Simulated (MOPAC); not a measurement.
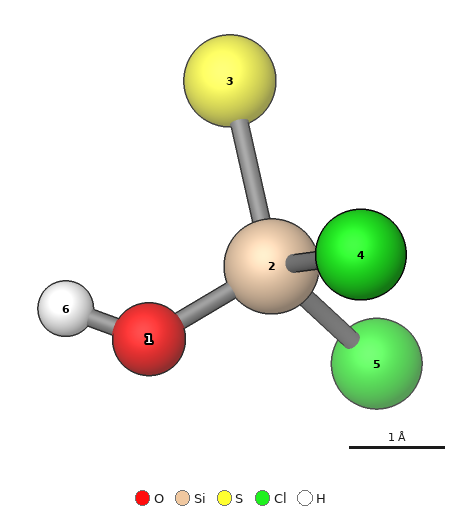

*The structure (ball-and-stick view, seen at a tilt; atoms are numbered from 1 in the order of the input).*

Bond lengths as drawn: Cl–Si 2.01 Å, H–O 0.95 Å, O–Si 1.52 Å and S–Si 2.14 Å.

# Run report: SiHSCl2O, grid calculation

- system: SiHSCl2O, multiplicity 2
- method: PM6, unrestricted (MOPAC 23.2.5)

The geometry comes from this level: GFN2-xTB.

The input (mol.mop)
```
PM6 STEP1=0.1 STEP2=40 GNORM=1 DOUBLET POINT1=3 POINT2=4 AUX(PRECISION=6) T=10M THREADS=1
Cl2HOSSi grid
O[Si]([S])(Cl)Cl
O     0.000000  0    0.000000  0    0.000000  0   0   0   0
Si    1.517000 -1    0.000000  0    0.000000  0   1   0   0
S     2.137751  1  109.722940  1    0.000000  0   2   1   0
Cl    2.007226  1  107.552230  1  120.201380  1   2   1   3
Cl    2.008386  1  107.875290  1  119.638870  1   2   1   4
H     0.954460  1  125.541310  1  122.480000 -1   1   2   4
```

Run as:
```bash
mopac mol.mop
```

What the program printed
```
MOPAC v23.2.5
PM6 CALCULATION RESULTS

 *  PM6        - The PM6 Hamiltonian to be used
 *  DOUBLET    - SPIN STATE DEFINED AS A DOUBLET
 *  STEP1      - FIRST STEP-SIZE IN GRID =   0.10
 *  STEP2      - SECOND STEP-SIZE IN GRID =  40.00
 *  POINT1     - NUMBER OF ROWS IN GRID =  3
 *  POINT2     - NUMBER OF COLUMNS IN GRID =  4
 *  THREADS=1  - MULTI-THREADING NOT USED
 *  GNORM      - EXIT WHEN GRADIENT NORM DROPS BELOW 1.000
 *  AUX        - OUTPUT AUXILIARY INFORMATION
PM6 STEP1=0.1 STEP2=40 GNORM=1 DOUBLET POINT1=3 POINT2=4 AUX(PRECISION=6) T=10M THREADS=1
 Cl2HOSSi grid
 O[Si]([S])(Cl)Cl
  ATOM    CHEMICAL      BOND LENGTH      BOND ANGLE     TWIST ANGLE
 NUMBER    SYMBOL       (ANGSTROMS)      (DEGREES)       (DEGREES)
   (I)                     NA:I           NB:NA:I       NC:NB:NA:I       NA    NB    NC
     1       O          0.00000000       0.0000000       0.0000000        0     0     0
     2      Si          1.51700000  +    0.0000000       0.0000000        1     0     0
     3       S          2.13775100  *  109.7229400  *    0.0000000        2     1     0
     4      Cl          2.00722600  *  107.5522300  *  120.2013800  *     2     1     3
     5      Cl          2.00838600  *  107.8752900  *  119.6388700  *     2     1     4
     6       H          0.95446000  *  125.5413100  *  122.4800000  +     1     2     4

          CARTESIAN COORDINATES

    NO.       ATOM           X           Y           Z

     1         O          0.0000      0.0000      0.0000
     2        Si          1.5170      0.0000      0.0000
     3         S          2.2384      2.0123      0.0000
     4        Cl          2.1223     -0.9627      1.6540
     5        Cl          2.1335     -0.9603     -1.6527
     6         H         -0.5548      0.7760     -0.0309

           Empirical Formula: H O Si S Cl2  =     6 atoms

      MOLECULAR POINT GROUP   :   C1

 DOUBLET STATE CALCULATION

          UHF CALCULATION, NO. OF ALPHA ELECTRONS =   16
                           NO. OF BETA  ELECTRONS =   15

          DIAGONAL MATRIX USED AS START HESSIAN

 CYCLE:     1 TIME:   0.031 TIME LEFT: 10.00M  GRAD.:    33.229 HEAT: -127.5067
 CYCLE:     2 TIME:   0.016 TIME LEFT: 10.00M  GRAD.:    27.557 HEAT: -129.2553
 CYCLE:     3 TIME:   0.012 TIME LEFT: 10.00M  GRAD.:    24.200 HEAT: -133.6495
 CYCLE:     4 TIME:   0.016 TIME LEFT: 10.00M  GRAD.:    36.242 HEAT: -138.1430
 CYCLE:     5 TIME:   0.016 TIME LEFT: 10.00M  GRAD.:    33.493 HEAT: -140.2904
 CYCLE:     6 TIME:   0.012 TIME LEFT: 10.00M  GRAD.:    16.406 HEAT: -141.6063
 CYCLE:     7 TIME:   0.012 TIME LEFT: 10.00M  GRAD.:     3.805 HEAT: -141.9969
 CYCLE:     8 TIME:   0.012 TIME LEFT: 10.00M  GRAD.:     2.075 HEAT: -142.0297
 CYCLE:     9 TIME:   0.012 TIME LEFT: 10.00M  GRAD.:     1.033 HEAT: -142.0410
 CYCLE:    10 TIME:   0.012 TIME LEFT: 10.00M  GRAD.:     0.560 HEAT: -142.0462

     GRADIENT =  0.56037 IS LESS THAN CUTOFF =  1.00000

 :         1.51700       122.48000          -142.046328         1   11

     GRADIENT =  0.68354 IS LESS THAN CUTOFF =  1.00000

 :         1.51700       162.48000          -142.024117         2   10
 RESTART FILE WRITTEN,      TIME LEFT: 10.00M  GRAD.:     1.463 HEAT: -141.9715
 RESTART FILE WRITTEN,      TIME LEFT: 10.00M  GRAD.:     1.117 HEAT: -141.9988
 RESTART FILE WRITTEN,      TIME LEFT: 10.00M  GRAD.:     0.695 HEAT: -141.9999

     GRADIENT =  0.69537 IS LESS THAN CUTOFF =  1.00000

 :         1.51700       202.48000          -141.999939         3    9
 RESTART FILE WRITTEN,      TIME LEFT: 10.00M  GRAD.:     1.371 HEAT: -141.9886
 RESTART FILE WRITTEN,      TIME LEFT: 10.00M  GRAD.:     1.402 HEAT: -142.0094
 RESTART FILE WRITTEN,      TIME LEFT: 10.00M  GRAD.:     0.291 HEAT: -142.0135

     GRADIENT =  0.29110 IS LESS THAN CUTOFF =  1.00000

 :         1.51700       242.48000          -142.013556         4    8
 RESTART FILE WRITTEN,      TIME LEFT: 10.00M  GRAD.:    10.946 HEAT: -140.6214
 RESTART FILE WRITTEN,      TIME LEFT: 10.00M  GRAD.:     4.389 HEAT: -140.7396
 RESTART FILE WRITTEN,      TIME LEFT: 10.00M  GRAD.:     1.810 HEAT: -140.7632
 RESTART FILE WRITTEN,      TIME LEFT: 10.00M  GRAD.:     0.845 HEAT: -140.7697

     GRADIENT =  0.84517 IS LESS THAN CUTOFF =  1.00000

 :         1.61700       242.48000          -140.769802         5    7
 RESTART FILE WRITTEN,      TIME LEFT: 10.00M  GRAD.:     1.291 HEAT: -140.7151
 RESTART FILE WRITTEN,      TIME LEFT:  9.99M  GRAD.:     0.637 HEAT: -140.7407

     GRADIENT =  0.63667 IS LESS THAN CUTOFF =  1.00000

 :         1.61700       202.48000          -140.740570         6    6
 RESTART FILE WRITTEN,      TIME LEFT:  9.99M  GRAD.:     1.546 HEAT: -140.7192
 RESTART FILE WRITTEN,      TIME LEFT:  9.99M  GRAD.:     0.626 HEAT: -140.7945

     GRADIENT =  0.62638 IS LESS THAN CUTOFF =  1.00000

 :         1.61700       162.48000          -140.794543         7    5

     GRADIENT =  0.80979 IS LESS THAN CUTOFF =  1.00000

 :         1.61700       122.48000          -140.821701         8    4
 RESTART FILE WRITTEN,      TIME LEFT:  9.99M  GRAD.:     9.115 HEAT: -134.0443
 RESTART FILE WRITTEN,      TIME LEFT:  9.99M  GRAD.:     1.988 HEAT: -134.2373
 RESTART FILE WRITTEN,      TIME LEFT:  9.99M  GRAD.:     3.151 HEAT: -134.2915
 RESTART FILE WRITTEN,      TIME LEFT:  9.99M  GRAD.:     1.823 HEAT: -134.3044
 RESTART FILE WRITTEN,      TIME LEFT:  9.99M  GRAD.:     0.383 HEAT: -134.3108

     GRADIENT =  0.38299 IS LESS THAN CUTOFF =  1.00000

 :         1.71700       122.48000          -134.310876         9    3
 RESTART FILE WRITTEN,      TIME LEFT:  9.99M  GRAD.:     1.081 HEAT: -134.2092
 RESTART FILE WRITTEN,      TIME LEFT:  9.99M  GRAD.:     0.951 HEAT: -134.2171

     GRADIENT =  0.95081 IS LESS THAN CUTOFF =  1.00000

 :         1.71700       162.48000          -134.217100        10    2
 RESTART FILE WRITTEN,      TIME LEFT:  9.99M  GRAD.:     1.867 HEAT: -133.9933
 RESTART FILE WRITTEN,      TIME LEFT:  9.99M  GRAD.:     1.373 HEAT: -134.0652
 RESTART FILE WRITTEN,      TIME LEFT:  9.99M  GRAD.:     0.520 HEAT: -134.0712

     GRADIENT =  0.51956 IS LESS THAN CUTOFF =  1.00000

 :         1.71700       202.48000          -134.071231        11    1
 RESTART FILE WRITTEN,      TIME LEFT:  9.99M  GRAD.:     1.195 HEAT: -133.9809
 RESTART FILE WRITTEN,      TIME LEFT:  9.99M  GRAD.:     4.835 HEAT: -134.0796
 RESTART FILE WRITTEN,      TIME LEFT:  9.99M  GRAD.:     1.542 HEAT: -134.1081
 RESTART FILE WRITTEN,      TIME LEFT:  9.99M  GRAD.:     1.477 HEAT: -134.1166
 RESTART FILE WRITTEN,      TIME LEFT:  9.99M  GRAD.:     2.646 HEAT: -134.1288
 RESTART FILE WRITTEN,      TIME LEFT:  9.99M  GRAD.:     0.892 HEAT: -134.1528

     GRADIENT =  0.89242 IS LESS THAN CUTOFF =  1.00000

 :         1.71700       242.48000          -134.152930        12    0

       FIRST VARIABLE   SECOND VARIABLE FUNCTION
 :         1.51700       122.48000     -142.046328
 PM6 STEP1=0.1 STEP2=40 GNORM=1 DOUBLET POINT1=3 POINT2=4 AUX(PRECISION=6) T=10M THREADS=1
 Cl2HOSSi grid
 O[Si]([S])(Cl)Cl
  O     0.00000000 +0    0.0000000 +0    0.0000000 +0     0     0     0
 Si     1.51700000 -1    0.0000000 +0    0.0000000 +0     1     0     0
  S     2.08429902 +1  101.1660182 +1    0.0000000 +0     2     1     0
 Cl     1.99775248 +1  110.1533845 +1  120.5205058 +1     2     1     3
 Cl     1.99754162 +1  110.2895297 +1  119.0937092 +1     2     1     4
  H     0.91274409 +1  177.0752185 +1  -57.5200000 -1     1     2     4

       FIRST VARIABLE   SECOND VARIABLE FUNCTION
 :         1.51700       162.48000     -142.024117
 PM6 STEP1=0.1 STEP2=40 GNORM=1 DOUBLET POINT1=3 POINT2=4 AUX(PRECISION=6) T=10M THREADS=1
 Cl2HOSSi grid
 O[Si]([S])(Cl)Cl
  O     0.00000000 +0    0.0000000 +0    0.0000000 +0     0     0     0
 Si     1.51700000 -1    0.0000000 +0    0.0000000 +0     1     0     0
  S     2.08429902 +1  101.1660182 +1    0.0000000 +0     2     1     0
 Cl     1.99775248 +1  110.1533845 +1  120.5205058 +1     2     1     3
 Cl     1.99754162 +1  110.2895297 +1  119.0937092 +1     2     1     4
  H     0.91274409 +1  177.0752185 +1  -17.5200000 -1     1     2     4

       FIRST VARIABLE   SECOND VARIABLE FUNCTION
 :         1.51700       202.48000     -141.999939
 PM6 STEP1=0.1 STEP2=40 GNORM=1 DOUBLET POINT1=3 POINT2=4 AUX(PRECISION=6) T=10M THREADS=1
 Cl2HOSSi grid
 O[Si]([S])(Cl)Cl
  O     0.00000000 +0    0.0000000 +0    0.0000000 +0     0     0     0
 Si     1.51700000 -1    0.0000000 +0    0.0000000 +0     1     0     0
  S     2.08498553 +1  101.5959195 +1    0.0000000 +0     2     1     0
 Cl     1.99763491 +1  110.0932830 +1  120.4051328 +1     2     1     3
 Cl     1.99735502 +1  110.1459932 +1  119.2257032 +1     2     1     4
  H     0.91344603 +1  179.4185781 +1   22.4800000 -1     1     2     4

       FIRST VARIABLE   SECOND VARIABLE FUNCTION
 :         1.51700       242.48000     -142.013556
 PM6 STEP1=0.1 STEP2=40 GNORM=1 DOUBLET POINT1=3 POINT2=4 AUX(PRECISION=6) T=10M THREADS=1
 Cl2HOSSi grid
 O[Si]([S])(Cl)Cl
  O     0.00000000 +0    0.0000000 +0    0.0000000 +0     0     0     0
 Si     1.51700000 -1    0.0000000 +0    0.0000000 +0     1     0     0
  S     2.08412524 +1  101.8027507 +1    0.0000000 +0     2     1     0
 Cl     1.99833576 +1  110.0159970 +1  120.5467910 +1     2     1     3
 Cl     1.99817863 +1  110.0651271 +1  119.0395089 +1     2     1     4
  H     0.91208795 +1  178.3090185 +1 -117.5200000 -1     1     2     4

       FIRST VARIABLE   SECOND VARIABLE FUNCTION
 :         1.61700       122.48000     -140.821701
 PM6 STEP1=0.1 STEP2=40 GNORM=1 DOUBLET POINT1=3 POINT2=4 AUX(PRECISION=6) T=10M THREADS=1
 Cl2HOSSi grid
 O[Si]([S])(Cl)Cl
  O     0.00000000 +0    0.0000000 +0    0.0000000 +0     0     0     0
 Si     1.61700000 -1    0.0000000 +0    0.0000000 +0     1     0     0
  S     2.08340846 +1  100.8085351 +1    0.0000000 +0     2     1     0
 Cl     1.99435082 +1  109.8055713 +1  120.3023426 +1     2     1     3
 Cl     1.99409737 +1  109.8840092 +1  119.4595316 +1     2     1     4
  H     0.88929145 +1  176.1406573 +1  -57.5200000 -1     1     2     4

       FIRST VARIABLE   SECOND VARIABLE FUNCTION
 :         1.61700       162.48000     -140.794543
 PM6 STEP1=0.1 STEP2=40 GNORM=1 DOUBLET POINT1=3 POINT2=4 AUX(PRECISION=6) T=10M THREADS=1
 Cl2HOSSi grid
 O[Si]([S])(Cl)Cl
  O     0.00000000 +0    0.0000000 +0    0.0000000 +0     0     0     0
 Si     1.61700000 -1    0.0000000 +0    0.0000000 +0     1     0     0
  S     2.08340846 +1  100.8085351 +1    0.0000000 +0     2     1     0
 Cl     1.99435082 +1  109.8055713 +1  120.3023426 +1     2     1     3
 Cl     1.99409737 +1  109.8840092 +1  119.4595316 +1     2     1     4
  H     0.88929145 +1  176.1406573 +1  -17.5200000 -1     1     2     4

       FIRST VARIABLE   SECOND VARIABLE FUNCTION
 :         1.61700       202.48000     -140.740570
 PM6 STEP1=0.1 STEP2=40 GNORM=1 DOUBLET POINT1=3 POINT2=4 AUX(PRECISION=6) T=10M THREADS=1
 Cl2HOSSi grid
 O[Si]([S])(Cl)Cl
  O     0.00000000 +0    0.0000000 +0    0.0000000 +0     0     0     0
 Si     1.61700000 -1    0.0000000 +0    0.0000000 +0     1     0     0
  S     2.08324569 +1  101.3305374 +1    0.0000000 +0     2     1     0
 Cl     1.99419914 +1  109.6115404 +1  120.4696776 +1     2     1     3
 Cl     1.99459441 +1  109.6410256 +1  119.0656228 +1     2     1     4
  H     0.88891831 +1  178.7377850 +1 -157.5200000 -1     1     2     4

       FIRST VARIABLE   SECOND VARIABLE FUNCTION
 :         1.61700       242.48000     -140.769802
 PM6 STEP1=0.1 STEP2=40 GNORM=1 DOUBLET POINT1=3 POINT2=4 AUX(PRECISION=6) T=10M THREADS=1
 Cl2HOSSi grid
 O[Si]([S])(Cl)Cl
  O     0.00000000 +0    0.0000000 +0    0.0000000 +0     0     0     0
 Si     1.61700000 -1    0.0000000 +0    0.0000000 +0     1     0     0
  S     2.08223729 +1  101.5435501 +1    0.0000000 +0     2     1     0
 Cl     1.99529840 +1  109.6010884 +1  120.6613631 +1     2     1     3
 Cl     1.99574335 +1  109.5469450 +1  118.7823311 +1     2     1     4
  H     0.88800680 +1  176.9843737 +1 -117.5200000 -1     1     2     4

       FIRST VARIABLE   SECOND VARIABLE FUNCTION
 :         1.71700       122.48000     -134.310876
 PM6 STEP1=0.1 STEP2=40 GNORM=1 DOUBLET POINT1=3 POINT2=4 AUX(PRECISION=6) T=10M THREADS=1
 Cl2HOSSi grid
 O[Si]([S])(Cl)Cl
  O     0.00000000 +0    0.0000000 +0    0.0000000 +0     0     0     0
 Si     1.71700000 -1    0.0000000 +0    0.0000000 +0     1     0     0
  S     2.08010542 +1   98.5776546 +1    0.0000000 +0     2     1     0
 Cl     1.99365333 +1  109.6972563 +1  120.2346897 +1     2     1     3
 Cl     1.99306041 +1  109.8768708 +1  119.4698595 +1     2     1     4
  H     0.87787546 +1  162.7288140 +1  -57.5200000 -1     1     2     4

       FIRST VARIABLE   SECOND VARIABLE FUNCTION
 :         1.71700       162.48000     -134.217100
 PM6 STEP1=0.1 STEP2=40 GNORM=1 DOUBLET POINT1=3 POINT2=4 AUX(PRECISION=6) T=10M THREADS=1
 Cl2HOSSi grid
 O[Si]([S])(Cl)Cl
  O     0.00000000 +0    0.0000000 +0    0.0000000 +0     0     0     0
 Si     1.71700000 -1    0.0000000 +0    0.0000000 +0     1     0     0
  S     2.08017807 +1   99.0226985 +1    0.0000000 +0     2     1     0
 Cl     1.99357901 +1  109.7029746 +1  120.2781756 +1     2     1     3
 Cl     1.99281433 +1  109.7321995 +1  119.5171794 +1     2     1     4
  H     0.87637398 +1  165.3989403 +1  -17.5200000 -1     1     2     4

       FIRST VARIABLE   SECOND VARIABLE FUNCTION
 :         1.71700       202.48000     -134.071231
 PM6 STEP1=0.1 STEP2=40 GNORM=1 DOUBLET POINT1=3 POINT2=4 AUX(PRECISION=6) T=10M THREADS=1
 Cl2HOSSi grid
 O[Si]([S])(Cl)Cl
  O     0.00000000 +0    0.0000000 +0    0.0000000 +0     0     0     0
 Si     1.71700000 -1    0.0000000 +0    0.0000000 +0     1     0     0
  S     2.08162859 +1  100.3047049 +1    0.0000000 +0     2     1     0
 Cl     1.99285162 +1  109.5618823 +1  120.4831646 +1     2     1     3
 Cl     1.99244835 +1  109.0075919 +1  119.2411923 +1     2     1     4
  H     0.86945188 +1  175.0022706 +1   22.4800000 -1     1     2     4

       FIRST VARIABLE   SECOND VARIABLE FUNCTION
 :         1.71700       242.48000     -134.152930
 PM6 STEP1=0.1 STEP2=40 GNORM=1 DOUBLET POINT1=3 POINT2=4 AUX(PRECISION=6) T=10M THREADS=1
 Cl2HOSSi grid
 O[Si]([S])(Cl)Cl
  O     0.00000000 +0    0.0000000 +0    0.0000000 +0     0     0     0
 Si     1.71700000 -1    0.0000000 +0    0.0000000 +0     1     0     0
  S     2.08047259 +1  100.4566047 +1    0.0000000 +0     2     1     0
 Cl     1.99308348 +1  108.6906555 +1  120.3568843 +1     2     1     3
 Cl     1.99349605 +1  109.7266855 +1  119.2040375 +1     2     1     4
  H     0.87320387 +1  168.1743412 +1 -117.5200000 -1     1     2     4

          HORIZONTAL: VARYING SECOND PARAMETER,
          VERTICAL:   VARYING FIRST PARAMETER

          WHOLE OF GRID, SUITABLE FOR PLOTTING

           122.480  162.480  202.480  242.480
    1.517 -142.046 -142.024 -142.000 -142.014
    1.617 -140.822 -140.795 -140.741 -140.770
    1.717 -134.311 -134.217 -134.071 -134.153

 *                    *
 * JOB ENDED NORMALLY *
 *                    *

 TOTAL JOB TIME:             0.69 SECONDS

 == MOPAC DONE ==
```

Key numbers

| quantity | value |
| --- | --- |
| outcome | converged |
| basis functions | 41 |
| hardware | 1 thread of Arm Neoverse N1, 16 GiB of memory available, shared host |
| wall time | 0.72 s |
| peak memory | 0.12 GiB |

Notes

MOPAC's energies along a path are heats of formation.
